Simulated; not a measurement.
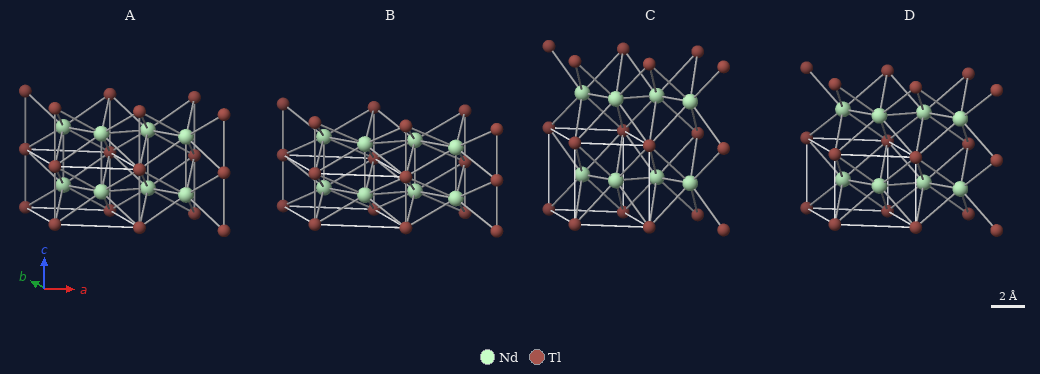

4 geometries from one relaxation of crystalline Nd2Tl (a generated structure, set up in P6/mmm) (coarse preliminary run), in shuffled order. The picture is a ball-and-stick view of the cell of the calculation, repeated 2 × 1 × 2 with one cell outlined, seen slightly off an axis.

Level of theory: DFT PBE, scalar-relativistic, plane waves, PAW; 4f electrons in the core of a trivalent norm-conserving potential. (plane-wave cutoff 660 eV; k-point mesh 6 × 6 × 4; occupations gaussian; smearing width 0.1 eV; no spin polarisation; cell and atoms relaxed; force threshold 0.04 eV/Å; at most 70 steps)

Order the frames from highest to lowest energy.

C, D, A, B. They are steps 0, 3, 6, 15, at +3.207 eV per cell of the calculation, +1.318 eV per cell of the calculation, +0.262 eV per cell of the calculation relative to the last. The energy falls by 3.207 eV per cell of the calculation in 12 accepted moves (15 points after the start). All forces vanish by symmetry, so only the cell relaxes. The pressure goes from 6.14 to 0.23 GPa. The line search rejected the trial step at point 11 of the run. The SCF was repeated twice at an unchanged geometry on a basis and grid sized afresh for the cell, which shifted the energy by 43.8 meV per cell of the calculation at most. No atom moves by more than 0.005 Å relative to the cell. The drawn cell changes as follows: a = b 4.601 → 5.627 Å (+22.3 %), c 5.089 → 3.180 Å (−37.5 %); the volume changes by −6.5 %. Near-neighbour distances that change, for instance: Nd–Nd 5.089 → 3.180 Å, Tl–Tl 5.089 → 3.180 Å, Nd–Nd 2.656 → 3.249 Å, Nd–Tl 3.678 → 3.617 Å. The space group stays P6/mmm (No. 191).

The PBE cell relaxation behind this (3 atoms in its input) took 75 s of wall time on one thread of Arm Neoverse V1, with a peak memory of 0.39 GiB. The command was `dft run input.yaml --threads 1 --pin off --max-ram 2560MiB --backend cpu --events-out ev --progress --plain --runs-dir out`. The host was shared with other jobs. The program was a development build.
